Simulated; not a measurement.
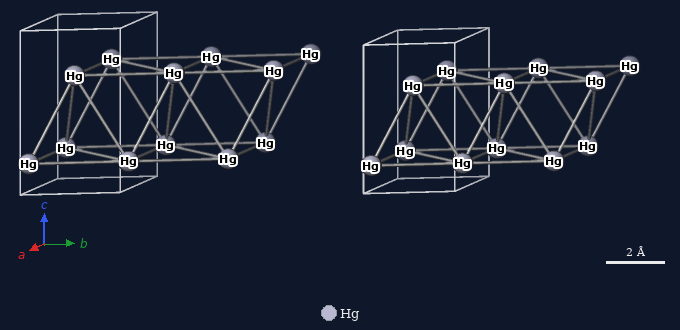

Two geometries of crystalline Hg (built on the hcp type) (coarse preliminary run), drawn at one scale. One is the start of a relaxation, the other its converged end. A ball-and-stick model of the cell of the calculation, repeated 2 × 3 × 1 with one cell outlined, seen slightly off an axis.

The calculation used DFT PBE, scalar-relativistic, plane waves, PAW. Set-up: plane-wave cutoff 420 eV; k-point mesh 8 × 8 × 4; occupations gaussian; smearing width 0.05 eV; no spin polarisation; cell and atoms relaxed; force threshold 0.03 eV/Å; at most 60 steps.

### Which of the two is the end point?

The left one is the relaxed one. No atom moves by more than 0.005 Å relative to the cell. Cell: a = b 3.192 → 3.483 Å (+9.1 %), c 5.213 → 5.759 Å (+10.5 %). Volume +31.5 %. Near-neighbour distances that change, for instance: Hg–Hg 3.192 → 3.512 Å, Hg–Hg 3.192 → 3.483 Å. The space group stays P6_3/mmc (No. 194). Over 4 accepted moves (6 points after the start) the energy falls by 109 meV per atom. All forces vanish by symmetry, so only the cell relaxes. Pressure: 7.05 GPa at the start and 0.32 GPa at the end. The line search rejected the trial step at point 4 of the run. The SCF was repeated once at an unchanged geometry on a basis and grid sized afresh for the cell, which shifted the energy by 4.0 meV per atom at most. The run took roughly 10 core-seconds on a shared host.
